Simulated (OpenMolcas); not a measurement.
# A workflow on C2H3O+ (SMILES CC#[O+])

We compute the energy (HF/ANO-RCC-MB), then the energy (CASSCF(4,4)/ANO-RCC-VDZP), then the energy (CASPT2(4,4)/ANO-RCC-VDZP) of C2H3O+. 

Program for the calculation: OpenMolcas 26.06.

## Step 1: Starting point

C2H3O+ has 6 atoms, charge +1, and is taken as a singlet. As SMILES, `CC#[O+]`. The shape is that of a PBE0-D4/def2-TZVP optimisation.

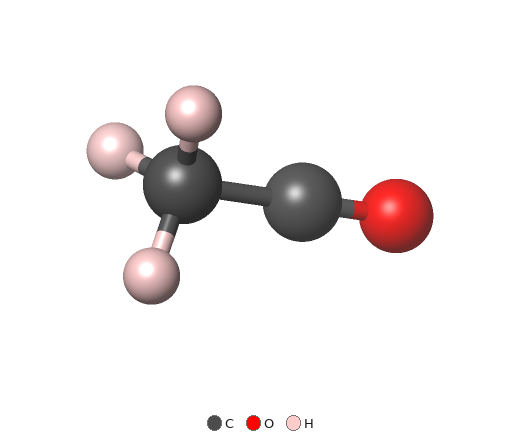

The structure, seen from a chosen angle (carbon dark grey, oxygen red, hydrogen pink).

## Step 2: A single-point energy at HF/ANO-RCC-MB (DKH2) (run 1)

step1.inp reads:

```
&GATEWAY
Coord
6
angstrom
C       -0.321600       0.308400      -0.192600
C        0.617700      -0.592600       0.370000
O        1.353900      -1.298000       0.810700
H       -0.073700       0.447100      -1.253200
H       -1.324100      -0.126000      -0.083500
H       -0.252100       1.261200       0.348500
Basis = ANO-RCC-MB
Group = NoSym
&SEWARD
&SCF
Charge = 1
PrOrbitals = 0
```

Started as:

```console
$ export MOLCAS_MEM=1860
$ pymolcas step1.inp > step1.log
```

The log of the run:

```text
--- Start Module: gateway ---
[...]
--- Stop Module: gateway /rc=_RC_ALL_IS_WELL_ ---
--- Start Module: seward ---
[...]
      Basis functions           18
--- Stop Module: seward /rc=_RC_ALL_IS_WELL_ ---
--- Start Module: scf ---
[...]
       Convergence after  13 Iterations
[...]
::    Total SCF energy                               -151.8293028569
[...]
      Total spin, S                                     0.0000000000
[...]
      Total electronic charge=   22.000000
      Total            charge=    1.000000
[...]
      Dipole Moment (debye):
      Origin of the operator (angstrom)=    0.5473   -0.5248    0.3278
                   X= -2.5517E+00               Y=  2.4456E+00               Z= -1.5278E+00           Total=  3.8505E+00
      Center of Charge (angstrom)
[...]
--- Stop Module: scf /rc=_RC_ALL_IS_WELL_ ---
[...]
```

It took 1.8 s on 1 thread of Arm Neoverse V2, shared host; peak memory 0.38 GiB.

## Step 3: A single-point energy at CASSCF(4,4)/ANO-RCC-VDZP (DKH2) (run 2)

step2.inp reads:

```
&gateway
coord
6
angstrom
C       -0.321600       0.308400      -0.192600
C        0.617700      -0.592600       0.370000
O        1.353900      -1.298000       0.810700
H       -0.073700       0.447100      -1.253200
H       -1.324100      -0.126000      -0.083500
H       -0.252100       1.261200       0.348500
basis = ANO-RCC-MB
group = NoSym
&seward
&rasscf
fileorb = $CurrDir/step1.ScfOrb
spin = 1
nactel = 4 0 0
inactive = 9
ras2 = 4
orblisting = Nothing
>>> COPY $Project.RunFile RUNFIL1
>>> COPY $Project.RasOrb INPORB
&gateway
coord
6
angstrom
C       -0.321600       0.308400      -0.192600
C        0.617700      -0.592600       0.370000
O        1.353900      -1.298000       0.810700
H       -0.073700       0.447100      -1.253200
H       -1.324100      -0.126000      -0.083500
H       -0.252100       1.261200       0.348500
basis = ANO-RCC-VDZP
group = NoSym
&seward
>>> COPY $Project.RunFile RUNFIL2
&expbas
&rasscf
fileorb = $Project.ExpOrb
spin = 1
nactel = 4 0 0
inactive = 9
ras2 = 4
orblisting = Nothing
orbappear = Compact
```

Started as:

```console
$ export MOLCAS_MEM=1860
$ pymolcas step2.inp > step2.log
```

The log of the run:

```text
--- Start Module: gateway ---
[...]
--- Stop Module: gateway /rc=_RC_ALL_IS_WELL_ ---
[...]
      Basis functions           18
[...]
      Number of active orbitals                  4
[...]
      Spin quantum number                      0.0
[...]
      Active orbitals                            4
[...]
      Number of CSFs                            20
[...]
      Number of root(s) required                 1
[...]
      Convergence after 14 iterations
[...]
      printout of CI-coefficients larger than  0.05 for root  1
      energy=    -151.904764
      conf/sym  1111     Coeff  Weight
             1  2200  -0.97071 0.94227
             6  2020   0.12373 0.01531
            10  udud  -0.10878 0.01183
            14  0202   0.12373 0.01531
            15  uudd  -0.11075 0.01227
      Natural orbitals and occupation numbers for root  1
      sym 1:   1.940976   1.940977   0.059023   0.059024
      ************************************************************************************************************************
      *                                                    Final results                                                     *
[...]
::    RASSCF root number  1 Total energy:   -151.90476436
[...]
      Basis functions           57
[...]
--- Start Module: expbas ---
[...]
--- Stop Module: expbas /rc=_RC_ALL_IS_WELL_ ---
--- Start Module: rasscf ---
[...]
      Convergence after 13 iterations
[...]
      Natural orbitals and occupation numbers for root  1
      sym 1:   1.947749   1.947749   0.052251   0.052251
      ************************************************************************************************************************
      *                                                    Final results                                                     *
[...]
::    RASSCF root number  1 Total energy:   -152.27823449
[...]
      Total electronic charge=   22.000000
      Total            charge=    1.000000
[...]
      Dipole Moment (debye):
      Origin of the operator (angstrom)=    0.5473   -0.5248    0.3278
                   X= -1.8356E+00               Y=  1.7593E+00               Z= -1.0991E+00           Total=  2.7700E+00
      Center of Charge (angstrom)
[...]
--- Stop Module: rasscf /rc=_RC_ALL_IS_WELL_ ---
[...]
```

Wall time 6.6 s (1 thread of Arm Neoverse V2, shared host); peak memory 0.4 GiB.

## Step 4: A single-point energy at CASPT2(4,4)/ANO-RCC-VDZP (DKH2, ipea shift 0.25 Eh, pt2 variant SS) (run 3)

step3.input reads:

```
>>> EXPORT MOLCAS_PRINT=2

&GATEWAY
 Coord
 6
 angstrom
 C       -0.321600       0.308400      -0.192600
 C        0.617700      -0.592600       0.370000
 O        1.353900      -1.298000       0.810700
 H       -0.073700       0.447100      -1.253200
 H       -1.324100      -0.126000      -0.083500
 H       -0.252100       1.261200       0.348500
 Basis=ANO-RCC-VDZP
 Group=NoSym

&SEWARD

&RASSCF
 FileOrb=$CurrDir/step2.RasOrb
 Spin=1
 Nactel=4 0 0
 Inactive=9
 Ras2=4
 OrbListing=Nothing
 OrbAppear=Compact

&CASPT2
 Imaginary=0.2
```

Started as:

```console
$ export MOLCAS_MEM=1860
$ pymolcas step3.input > step3.log
```

The log of the run:

```text
--- Start Module: gateway ---
[...]
--- Stop Module: gateway /rc=_RC_ALL_IS_WELL_ ---
[...]
      Basis functions           57
[...]
--- Start Module: rasscf ---
[...]
      Number of active orbitals                  4
[...]
      Spin quantum number                      0.0
[...]
      Active orbitals                            4
[...]
      Number of CSFs                            20
[...]
      Number of root(s) required                 1
[...]
      Convergence after  4 iterations
[...]
      printout of CI-coefficients larger than  0.05 for root  1
      energy=    -152.278234
      conf/sym  1111     Coeff  Weight
             1  2200  -0.97408 0.94883
             6  2020   0.11892 0.01414
            10  udud  -0.10358 0.01073
            14  0202   0.11892 0.01414
            15  uudd  -0.10134 0.01027
      Natural orbitals and occupation numbers for root  1
      sym 1:   1.947750   1.947751   0.052249   0.052250
      ************************************************************************************************************************
      *                                                    Final results                                                     *
[...]
::    RASSCF root number  1 Total energy:   -152.27823449
[...]
      Total electronic charge=   22.000000
      Total            charge=    1.000000
[...]
      Dipole Moment (debye):
      Origin of the operator (angstrom)=    0.5473   -0.5248    0.3278
                   X= -1.8357E+00               Y=  1.7594E+00               Z= -1.0991E+00           Total=  2.7700E+00
      Center of Charge (angstrom)
[...]
--- Stop Module: rasscf /rc=_RC_ALL_IS_WELL_ ---
--- Start Module: caspt2 ---
[...]
      E2 (Variational):          -0.3477746124
      Total energy:            -152.6260091074
[...]
      Reference weight:           0.90649
[...]
::    CASPT2 Root  1     Total energy:   -152.62600911
[...]
--- Stop Module: caspt2 /rc=_RC_ALL_IS_WELL_ ---
[...]
```

Run time: 4.5 s. Hardware: 1 thread of Arm Neoverse V2, shared host; peak memory 0.4 GiB.

## Step 5: Results

```
                                     quantity          value
           run 1, HF/ANO-RCC-MB: total energy  -151.82930 Eh
            run 1, HF/ANO-RCC-MB: HOMO energy      -25.06 eV
            run 1, HF/ANO-RCC-MB: LUMO energy       -6.52 eV
          run 1, HF/ANO-RCC-MB: HOMO–LUMO gap       18.54 eV
run 2, CASSCF(4,4)/ANO-RCC-VDZP: total energy  -152.27823 Eh
run 3, CASPT2(4,4)/ANO-RCC-VDZP: total energy  -152.62601 Eh
```

What this shows: Mulliken charges (run 3, CASPT2(4,4)/ANO-RCC-VDZP) of the CASSCF density run from +0.05 on H4 to +0.54 on C2.
